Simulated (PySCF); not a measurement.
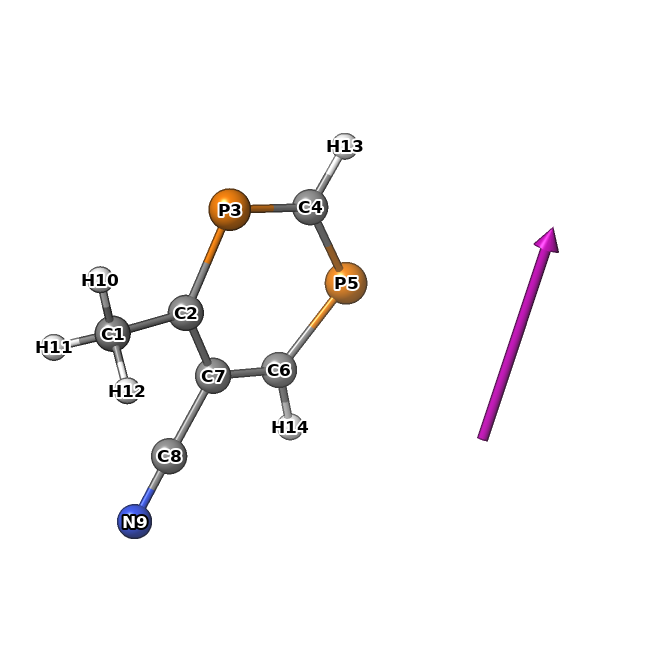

The arrow beside the molecule shows the direction of the dipole moment, from the negative to the positive end (its length means nothing). The geometry was computed by an optimisation with GFN2-xTB. No frequency run is at hand to confirm it as a minimum. Properties computed with ωB97X-D/def2-SVPD, gas phase (PySCF 2.14.0).

Q: How large is the dipole moment?

A: 2.73 D; it points from the side of N9 to the side of H13 (the outermost atoms at the two ends).

The geometry is semi-empirical. Around P such bond lengths and angles can be off by a tenth of an ångström or more and by several degrees, and values that hang on the shape move with them.

Timing: the TDDFT wB97X-D/def2-SVPD run behind this (14 atoms in its input) needed 1.9 min on one thread (processor not recorded).
